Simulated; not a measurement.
Run report: LuTe, single-point calculation (part 1 of 2)

System: LuTe (Fm-3m, 32 atoms in the cell).
Method: DFT PBE, scalar-relativistic, plane waves, PAW, no spin polarisation.

The structure was built on a prototype by a generator; it need not be a known phase. It belongs to a series of runs on one base structure; here: the perfect crystal in a cell of 32 atoms.

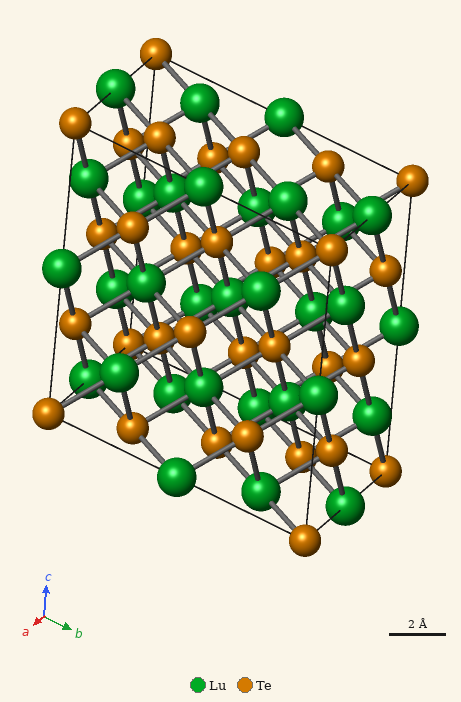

Figure 1. The input geometry (ball-and-stick view of the cell of the calculation, seen slightly off an axis). An atom can appear more than once, as a periodic image.

### Results in brief

- outcome: converged
- space group (tolerance 0.01 Å): Fm-3m (225)
- electrons treated: 656
- free energy: −347431.4068 eV
- Fermi energy: 14.375 eV
- gap on the k-point mesh: none (metallic)
- pressure: 0.00 GPa
- largest force (length of the vector): under 0.001 eV/Å
- hardware: 8 threads of Arm Neoverse V1, 24 GiB of memory available, shared host
- wall time: 30 s (CPU time 4 min)
- peak memory: 5.5 GiB

### Input
```yaml
crystal:
  lattice:
    - [-6.0465995026, -6.0465995026, 6.0465995026]
    - [6.0465995026, 6.0465995026, 6.0465995026]
    - [-6.0465995026, 6.0465995026, -6.0465995026]
  atoms:
    - { symbol: Lu, position: [0.0, 0.5, 0.0] }
    - { symbol: Lu, position: [0.25, 0.5, 0.75] }
    - { symbol: Lu, position: [0.0, 0.75, 0.75] }
    - { symbol: Lu, position: [0.5, 0.5, 0.5] }
    - { symbol: Lu, position: [0.25, 0.75, 0.5] }
    - { symbol: Lu, position: [0.0, 0.0, 0.5] }
    - { symbol: Lu, position: [0.75, 0.5, 0.25] }
    - { symbol: Lu, position: [0.5, 0.75, 0.25] }
    - { symbol: Lu, position: [0.25, 0.0, 0.25] }
    - { symbol: Lu, position: [0.0, 0.25, 0.25] }
    - { symbol: Lu, position: [0.75, 0.75, 0.0] }
    - { symbol: Lu, position: [0.5, 0.0, 0.0] }
    - { symbol: Lu, position: [0.25, 0.25, 0.0] }
    - { symbol: Lu, position: [0.75, 0.0, 0.75] }
    - { symbol: Lu, position: [0.5, 0.25, 0.75] }
    - { symbol: Lu, position: [0.75, 0.25, 0.5] }
    - { symbol: Te, position: [0.25, 0.5, 0.25] }
    - { symbol: Te, position: [0.5, 0.5, 0.0] }
    - { symbol: Te, position: [0.25, 0.75, 0.0] }
    - { symbol: Te, position: [0.75, 0.5, 0.75] }
    - { symbol: Te, position: [0.5, 0.75, 0.75] }
    - { symbol: Te, position: [0.25, 0.0, 0.75] }
    - { symbol: Te, position: [0.0, 0.5, 0.5] }
    - { symbol: Te, position: [0.75, 0.75, 0.5] }
    - { symbol: Te, position: [0.5, 0.0, 0.5] }
    - { symbol: Te, position: [0.25, 0.25, 0.5] }
    - { symbol: Te, position: [0.0, 0.75, 0.25] }
    - { symbol: Te, position: [0.75, 0.0, 0.25] }
    - { symbol: Te, position: [0.5, 0.25, 0.25] }
    - { symbol: Te, position: [0.0, 0.0, 0.0] }
    - { symbol: Te, position: [0.75, 0.25, 0.0] }
    - { symbol: Te, position: [0.0, 0.25, 0.75] }
basis:
  ecutwfc: 420
  xc_grid: 2
kpoints:
  mp_grid: { grid: [3, 3, 3], shift: [0.0, 0.0, 0.0] }
hamiltonian:
  xc: pbe
scf:
  occupations: { method: gaussian, width: 0.05 }
output:
  forces: true
  stress: true
  eigenvalues: true
  write_density: true
  write_potential: true
  elf: true
  volumetric_format: npy
```

Command:
```bash
dft run input.yaml --threads 8 --pin off --max-ram 14336MiB --backend cpu --events-out ev --progress --plain --runs-dir out
```

### The program's output
```
Engine: dft, aarch64-unknown-linux-gnu
Pseudopotentials: kind: paw
Pseudopotential: Lu, paw, valence charge 25, recommended cutoff 420 eV (normal), Lu.paw
Pseudopotential: Te, paw, valence charge 16, recommended cutoff 420 eV (normal), Te.paw
Functional definition: PBE
  parameter kappa = 0.804
  parameter beta = 0.06672455060314922
  exchange = pbe_x(kappa = kappa, mu = beta*pi^2/3)
  correlation = pbe_c(beta = beta)
Crystal: 32 atoms, lattice volume = 884.288 Å³
Basis set: ecut = 420 eV, 17357 PW (Γ), exchange–correlation on 144×144×144 points (8 copies of the dense FFT grid, shifted against one another)
Bands: 394, of which v1, the nominal top of the filled ones, is band 328 counted from 1 (327 counted from 0)
Symmetry: 768 space group operations
Space group: Fm-3m (ITA 225), of the structure as read, at distance tolerance 9.6e-5 Å
k-points: 4 of 27
Non-local potential: Lu, projectors of the file, l = 0: 3, l = 1: 2, l = 2: 2, l = 3: 3
Non-local potential: Te, projectors of the file, l = 0: 2, l = 1: 2, l = 2: 2, l = 3: 2
PAW form: soft (Blöchl's): semilocal exchange-correlation on the pseudo side does not see the compensation charge
PAW one-centre angular grid: Lu, 590 points (default); XC on 64 Gauss nodes
PAW one-centre angular grid: Te, 590 points (default); XC on 64 Gauss nodes
Initial density: superposition of atomic densities (neutral atoms: chi_scale 0, normalization atom), corrected by the library's trained network
Initial wavefunctions: pseudopotential atomic-orbital guess
Functional: x = pbe(κ = 0.804, μ = 0.2195149727645171), c = pbe(β = 0.06672455060314922)
SCF iter   1: F=—  HF=-347431.459089 eV  |F-HF|=—  |Δ(HF+E_count)|=         —  Δρ=1.74e-3  dr2=5.22e-2  ethr=1.77e-3  ⟨swp⟩=6.5  Hψ=6454  notcnv=0  defer=21
preconditioner: auto → Resta (q_TF=auto, 2.596 Å⁻¹)  ε∞=9.9  [insulator: Δε(μ)=0.064 eV  Ē_g=8.045 eV  σ=0.050 eV  W_gap=0.60  n_scr=248 (ndim 8)  ℏωp=24.0 eV  f_vac=0.000  D(μ)=23.45/eV (n_scr^D=140)  ε∞_Penn≈9.9]
SCF iter   2: F=—  HF=-347431.412435 eV  |F-HF|=—  |Δ(HF+E_count)|=   4.67e-2  Δρ=9.04e-4  dr2=1.46e-2  ethr=7.96e-6  ⟨swp⟩=3.0  Hψ=4460  notcnv=0  defer=91
SCF iter   3: F=—  HF=-347431.408421 eV  |F-HF|=—  |Δ(HF+E_count)|=   4.01e-3  Δρ=3.19e-4  dr2=9.40e-4  ethr=2.23e-6  ⟨swp⟩=2.0  Hψ=2371  notcnv=0  defer=92
SCF iter   4: F=—  HF=-347431.407469 eV  |F-HF|=—  |Δ(HF+E_count)|=   9.52e-4  Δρ=1.86e-4  dr2=1.80e-4  ethr=1.43e-7  ⟨swp⟩=3.0  Hψ=3439  notcnv=0  defer=91
SCF iter   5: F=—  HF=-347431.407556 eV  |F-HF|=—  |Δ(HF+E_count)|=   8.66e-5  Δρ=5.81e-5  dr2=2.04e-5  ethr=2.75e-8  ⟨swp⟩=2.8  Hψ=3082  notcnv=0  defer=91
SCF iter   6: F=—  HF=-347431.406820 eV  |F-HF|=—  |Δ(HF+E_count)|=   7.36e-4  Δρ=1.54e-5  dr2=1.98e-6  ethr=3.11e-9  ⟨swp⟩=2.0  Hψ=2662  notcnv=0  defer=91
SCF iter   7: F=—  HF=-347431.406820 eV  |F-HF|=—  |Δ(HF+E_count)|=   1.68e-7  Δρ=6.35e-6  dr2=3.79e-7  ethr=3.02e-10  ⟨swp⟩=2.2  Hψ=2745  notcnv=0  defer=91
SCF iter   8: F=-347431.406820 eV  HF=-347431.406820 eV  |F-HF|=1.59e-8  |Δ(HF+E_count)|=   2.17e-7  Δρ=3.00e-6  dr2=8.55e-8  ethr=1.52e-11  ⟨swp⟩=17.8  Hψ=15911  notcnv=0
SCF 1 converged in 8 iterations: F = -347431.406820 eV  dr2 = 8.55e-8
  greatest PAW one-centre occupation: 0.998 electrons in one spin orbital (limit 2), on the Te atom at site 31 (counted from 0), in its partial waves of l = 2
SCF converged after 8 iterations
Free energy (F): -347431.406820 eV
Harris-Foulkes:  -347431.406820 eV  (|F-HF|=1.59e-8)
Internal energy: -347431.377831 eV  (E = F + TS)
E sigma→0 (E₀):  -347431.392325 eV
Entropy (-TS):   -0.028990 eV (-0.906 meV/atom)
Fermi energy:    14.375381 eV
--- Per-component energies (eV) ---
  E_band       = -3511.630571
  E_kinetic    = 9615.055742
  E_local      = -128192.252206  (includes V_loc(G=0)·N_el)
  E_nonlocal   = 4262.602165
  E_hartree    = 58537.727246
  E_xc         = -5498.654718
  E_vxc        = -5827.171069  (∫ρ·V_xc dr)
  E_paw        = -192592.684986  (= ΣΔE_a)
  E_vpaw       = -445.370644  (= ΣTr[D̂ρ^β])
  E_aug_tail   = -0.002622  (compensation charges beyond the density's cutoff)
  E_ewald      = -93563.168451
  E_smearing   = -0.028990  (= −TS)
  E_closure    = -0.000000  (closes the sum)
  Σ components = -347431.406820   (vs F -347431.406820, Δ=0.00e0)
--- Forces (eV/Å), atoms counted from 1 ---
  atom   1  Lu    -0.00000000    -0.00000000     0.00000000
  atom   2  Lu    -0.00000000     0.00000000    -0.00000000
  atom   3  Lu    -0.00000000    -0.00000000     0.00000000
  atom   4  Lu    -0.00000000    -0.00000000     0.00000000
  atom   5  Lu    -0.00000000    -0.00000000     0.00000000
  atom   6  Lu    -0.00000000    -0.00000000     0.00000000
  atom   7  Lu    -0.00000000    -0.00000000     0.00000000
  atom   8  Lu    -0.00000000     0.00000000    -0.00000000
  atom   9  Lu    -0.00000000    -0.00000000     0.00000000
  atom  10  Lu    -0.00000000    -0.00000000    -0.00000000
  atom  11  Lu    -0.00000000    -0.00000000     0.00000000
  atom  12  Lu    -0.00000000    -0.00000000     0.00000000
  atom  13  Lu    -0.00000000    -0.00000000    -0.00000000
  atom  14  Lu    -0.00000000     0.00000000     0.00000000
  atom  15  Lu    -0.00000000     0.00000000     0.00000000
  atom  16  Lu    -0.00000000     0.00000000    -0.00000000
  atom  17  Te    -0.00000000     0.00000000    -0.00000000
  atom  18  Te    -0.00000000    -0.00000000    -0.00000000
  atom  19  Te    -0.00000000    -0.00000000    -0.00000000
  atom  20  Te    -0.00000000    -0.00000000    -0.00000000
  atom  21  Te    -0.00000000    -0.00000000    -0.00000000
  atom  22  Te    -0.00000000    -0.00000000    -0.00000000
  atom  23  Te    -0.00000000    -0.00000000    -0.00000000
  atom  24  Te    -0.00000000    -0.00000000    -0.00000000
  atom  25  Te    -0.00000000    -0.00000000    -0.00000000
  atom  26  Te    -0.00000000    -0.00000000    -0.00000000
  atom  27  Te    -0.00000000    -0.00000000    -0.00000000
  atom  28  Te    -0.00000000    -0.00000000     0.00000000
  atom  29  Te    -0.00000000    -0.00000000    -0.00000000
  atom  30  Te    -0.00000000    -0.00000000    -0.00000000
  atom  31  Te    -0.00000000    -0.00000000    -0.00000000
  atom  32  Te    -0.00000000    -0.00000000    -0.00000000
  max |Σ_I F_I| component: 2.23e-27 eV/Å
--- Stress (GPa, compression-positive) ---
       -0.000797       0.000000       0.000000
        0.000000      -0.000797      -0.000000
       -0.000000       0.000000      -0.000797
  P = ⅓ Tr σ = -0.0008 GPa (-0.008 kbar)
--- Band table (eV) ---
  k-point 0: bands = ["-43.2292", "-43.2279", "-43.2279", "-43.2279", "-43.2279", "-43.2279", "-43.2279", "-43.2279", "-43.2279", "-43.2279", ... 184 levels left out ..., "8.0047", "8.0047", "8.0053", "8.0053", "8.0053", "8.0053", "8.0053", "8.0053", "8.0053", "8.0053", "8.0053", "8.0053", "8.0053", "8.0053", "8.0090", "8.0090", "8.0090", "8.0095", "8.0095", "8.0095", "8.0095", "8.0095", "8.0095", "8.0095", "8.0095", "8.0095", "8.0095", "8.0095", "8.0095",
      "8.0107", "8.0130", "8.0130", "8.0130", "8.0130", "8.0130", "8.0130", "8.0155", "8.0155", "8.0155", "8.0155", "8.0155", "8.0155", "8.0155", "8.0155", "8.0155", "8.0155", "8.0155", "8.0155", "8.0204", "8.0204", "8.0204", "8.0204", "8.0204", "8.0204", "8.0204", "8.0204", "8.0204", "8.0204", "8.0204", "8.0204", "8.0247", "8.0247", "8.0247", "8.0247", "8.0247", "8.0247", "8.0247", "8.0247", "8.0247",
      "8.0247", "8.0247", "8.0247", "8.0285", "8.0285", "8.0285", "8.0306", "8.0306", "8.0306", "8.3730", "8.3730", "8.3730", "8.3730", "8.3730", "8.3730", "8.3730", "8.3730", "8.3730", "8.3730", "8.3730", "8.3730", "8.7895", "8.7895", "8.7895", "9.8983", "9.8983", "9.8983", "9.8983", "9.8983", "9.8983", "9.8983", "9.8983", "9.8983", "9.8983", "9.8983", "9.8983", "10.2372", "10.2372", "10.2372", "10.2372",
      "10.2372", "10.2372", "10.2372", "10.2372", "10.2372", "10.2372", "10.2372", "10.2372", "10.8171", "10.8171", "10.8171", "10.8171", "10.8171", "10.8171", "12.1427", "12.1427", "12.1427", "12.4430", "12.4430", "12.4430", "14.1977", "14.1977", "14.1977", "14.4144", "14.4144", "14.4144", "14.8694", "14.8694", "15.1594", "15.5426", "15.5426", "15.5426", "15.5426", "15.5426", "15.5426", "15.5426", "15.5426", "15.5426", "15.5426", "15.5426",
      "15.5426", "15.6939", "15.6939", "15.6939", "15.6939", "15.6939", "15.6939", "15.6939", "15.6939", "15.6939", "15.6939", "15.6939", "15.6939", "15.8693", "15.8693", "15.8693", "16.0155", "16.0155", "16.0155", "16.0155", "16.0155", "16.0155", "16.0155", "16.0155", "16.0155", "16.0155", "16.0155", "16.0155", "16.3529", "16.3529", "16.3529", "16.3529", "16.3529", "16.3529", "16.3529", "16.3529", "16.3529", "16.3529", "16.3529", "16.3529",
      "17.2943", "17.2943", "17.2943", "17.2943", "17.2943", "17.2943", "17.5803", "17.5803", "17.5803", "17.5803", "17.5803"]
```
